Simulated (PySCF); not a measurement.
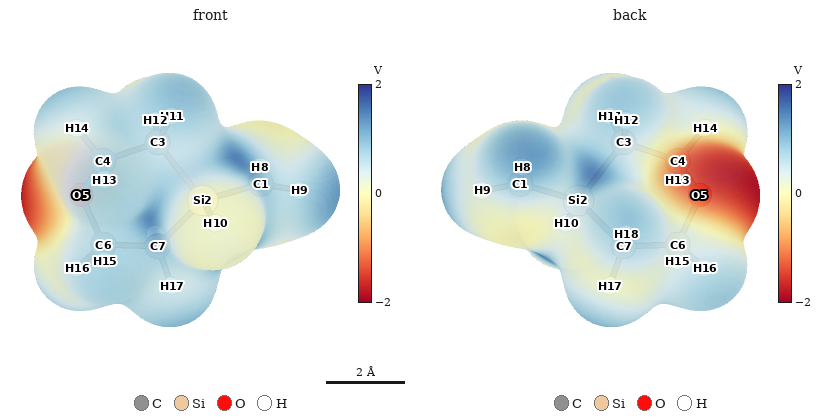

Figure 1: C5H11OSi (SMILES [CH2][SiH]1CCOCC1) (doublet). The electrostatic potential painted on the density surface at 0.004 e/bohr³, seen from the front and from behind; the colour scale runs from red (negative) to blue (positive).

Geometry: GFN2-xTB.

Level of theory: UKS B3LYP, pcH-1 on C H O Si, non-relativistic, mean-field spin-orbit, GIAO in PySCF 2.14.0, density-fitted response routines.

The calculation's input:

```
{"job": {"kind": "epr", "basis": "pcH-1"}, "charge": 0, "multiplicity": 2}
C      2.670935     0.716811     0.055673
Si     0.943750     0.363256     0.562753
C     -0.330710     1.369201    -0.454927
C     -1.710991     0.727804    -0.339501
O     -1.752935    -0.615522    -0.759107
C     -1.117932    -1.517953     0.115462
C      0.405337    -1.418692     0.106758
H      3.019517     0.608242    -0.956206
H      3.416686     1.049590     0.752847
H      0.726956     0.594390     2.000658
H     -0.393078     2.404158    -0.122651
H     -0.037339     1.379050    -1.504494
H     -2.070415     0.803602     0.699625
H     -2.425915     1.244733    -0.988131
H     -1.494143    -1.368652     1.140747
H     -1.436240    -2.508514    -0.226163
H      0.811871    -2.157045     0.796144
H      0.765889    -1.668141    -0.891144
```

Launched as:

```sh
OMP_NUM_THREADS=1 python probes_run.py task.json out
```

Q: Where is the surface potential most negative and most positive?

A: The most negative region (about −1.9 V) lies over O5, the most positive (about +1.4 V) over Si2. O5 is a likely acceptor of a hydrogen bond.

The PySCF run behind this (18 atoms in its input) took 1.8 min (wall time) on one thread of Arm Neoverse V1, with a peak memory of 0.97 GiB. The host was shared, so the time is rough.
